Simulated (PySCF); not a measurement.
**X-ray absorption calculation of C₂H₁₀BP**

C₂H₁₀BP, SMILES [BH3-][PH+](C)C, computed with core-valence-separated TDA BHandHLYP/aug-pcX-1 H:pcseg-1 P:def2-SVPD, K edges, non-relativistic, gas phase (PySCF 2.14.0).

The geometry comes from this level: PBE0-D3(BJ)/def2-SVP.

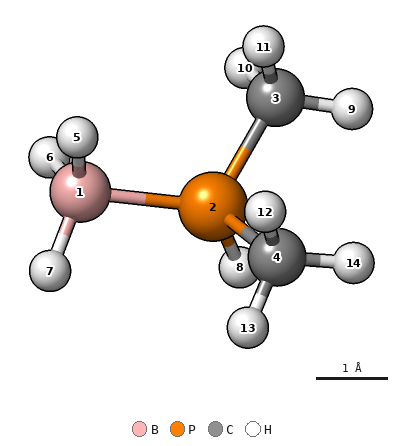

*The structure as given in the input (ball-and-stick view, seen at a tilt; atoms are numbered from 1 in the order of the input).*

Input:
```
{"job": {"kind": "xas", "xc": "BHandHLYP", "basis": {"default": "aug-pcX-1", "H": "pcseg-1", "P": "def2-SVPD"}}, "charge": 0, "multiplicity": 1}
B     -1.549519    -0.978988    -0.042521
P     -0.053285     0.086829    -0.551066
C     -0.099152     1.799699     0.065767
C      1.562532    -0.570685    -0.027618
H     -1.474246    -0.977482     1.182271
H     -2.533823    -0.392765    -0.469353
H     -1.361040    -2.078836    -0.541437
H      0.132101     0.271060    -1.945631
H      0.790722     2.372466    -0.230703
H     -1.002028     2.292410    -0.321571
H     -0.170536     1.769454     1.162853
H      1.550671    -0.685326     1.066144
H      1.701618    -1.565642    -0.473467
H      2.393774     0.085475    -0.321398
```

The first line tells a small driver script what to run in PySCF; the rest is the geometry in Å.

Run on 1 CPU thread, shared host.

Command:
```bash
OMP_NUM_THREADS=1 python <driver script> task.json out
```

Output:
```
coarse grid: 11088 points
cycle   1  E = -448.1456873751  dE =  1.268e-01  |g| = 3.515e-01  |ddm| = 3.382e+00
cycle   2  E = -448.1736553504  dE = -2.797e-02  |g| = 2.164e-01  |ddm| = 7.944e-01
cycle   3  E = -448.1887976358  dE = -1.514e-02  |g| = 2.615e-02  |ddm| = 3.159e-01
cycle   4  E = -448.1890302120  dE = -2.326e-04  |g| = 4.122e-03  |ddm| = 4.492e-02
cycle   5  E = -448.1890354820  dE = -5.270e-06  |g| = 9.340e-04  |ddm| = 9.160e-03
final grid: 99272 points
cycle   6  E = -448.2343248752  dE = -3.909e-05  |g| = 2.073e-03  |ddm| = 3.110e-02
cycle   7  E = -448.2343251731  dE = -2.979e-07  |g| = 1.484e-03  |ddm| = 3.741e-03
cycle   8  E = -448.2343257112  dE = -5.381e-07  |g| = 1.964e-04  |ddm| = 1.447e-03
cycle   9  E = -448.2343257218  dE = -1.052e-08  |g| = 3.196e-05  |ddm| = 2.554e-04
cycle  10  E = -448.2343257221  dE = -3.494e-10  |g| = 9.461e-06  |ddm| = 6.162e-05
```

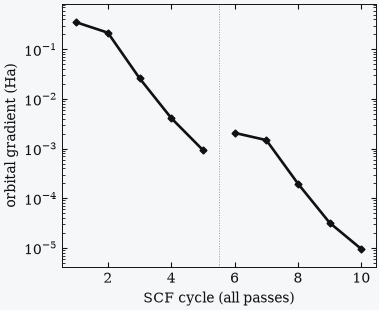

*Convergence of the self-consistent field: orbital gradient against the SCF cycle. The dotted line marks the change from a coarse to the final integration grid.*

The first 5 cycles use a coarse grid, the final grid takes over at cycle 6, and the field converges after 10 cycles in all.

```
converged SCF energy = -448.2343257221

B K edge
   eV          f      from atoms
  188.511   0.00977   B0
  188.947   0.00235   B0
  189.149   0.00370   B0
  189.279   0.02699   B0
  189.294   0.00613   B0
  189.506   0.01271   B0
  189.871   0.00608   B0
  190.187   0.01050   B0

C K edge
   eV          f      from atoms
  285.812   0.00393   C2 C3
  285.812   0.00889   C3 C2
  286.345   0.02927   C2 C3
  286.347   0.03536   C3 C2
  286.541   0.02578   C2 C3
  286.543   0.04427   C3 C2
  286.600   0.01930   C2 C3
  286.603   0.03942   C3 C2
  287.286   0.01130   C2
  287.287   0.01287   C3
  287.497   0.00441   C2
  287.499   0.00555   C3
```

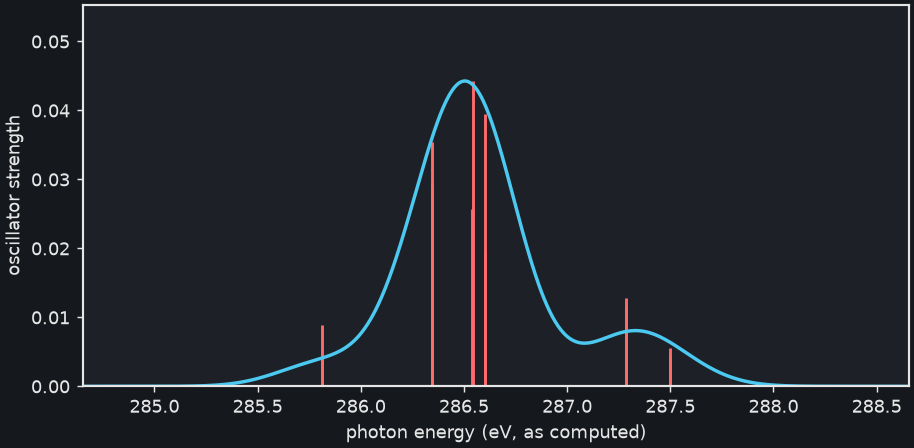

*Core excitations at the C K edge, with a Gaussian envelope of 0.5 eV full width.*

The first lies at 285.81 eV, the strongest at 286.54 eV (f = 0.044).

Summary:

- outcome: converged
- total energy: −448.234326 hartree
- HOMO: −9.39 eV
- LUMO: 0.37 eV
- dipole moment: 5.12 D
- wall time: 8.9 s
- peak memory: 0.83 GiB
